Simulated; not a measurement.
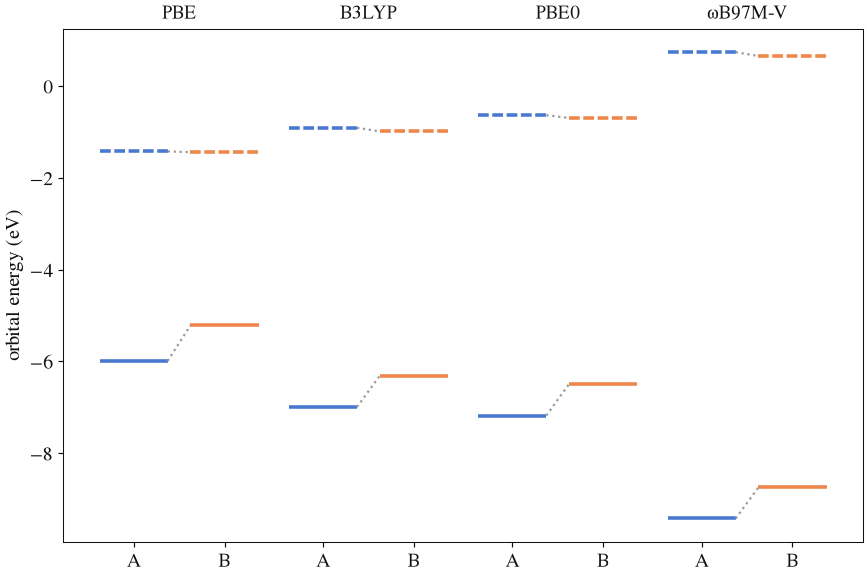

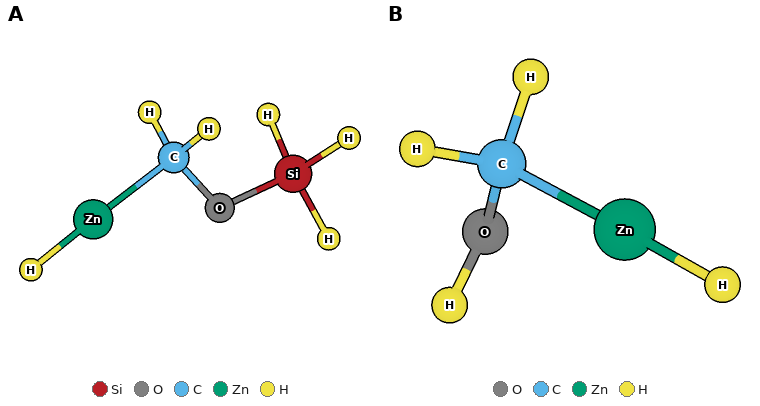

One change: A, CH₆OSiZn (SMILES [SiH3]O[CH2][ZnH]), becomes B, CH₄OZn (SMILES O[CH2][ZnH]). SiH₃ on O is replaced by H. HOMO (solid) and LUMO (dashed) computed in def2-TZVPP at PBE0-D4/def2-TZVP geometries, both minima by their frequencies, gas phase. Empty levels above zero depend strongly on the basis.

> What does the change do to HOMO and LUMO?

PBE: the HOMO rises by 0.78 eV, the LUMO falls by 0.02 eV, and the separation goes from 4.57 to 3.77 eV. B3LYP: the HOMO rises by 0.68 eV, the LUMO falls by 0.08 eV, and the separation goes from 6.09 to 5.32 eV. PBE0: the HOMO rises by 0.69 eV, the LUMO falls by 0.06 eV, and the separation goes from 6.54 to 5.80 eV. ωB97M-V: the HOMO rises by 0.68 eV, the LUMO falls by 0.08 eV, and the separation goes from 10.16 to 9.40 eV.

> Do the functionals agree on the effect?

They agree on the direction for both levels; the HOMO shift lies between 0.68 and 0.78 eV and the LUMO shift between −0.08 and −0.02 eV, while the separations themselves differ by up to 5.6 eV between functionals.

Known limits of this run: one conformer of each flexible molecule.
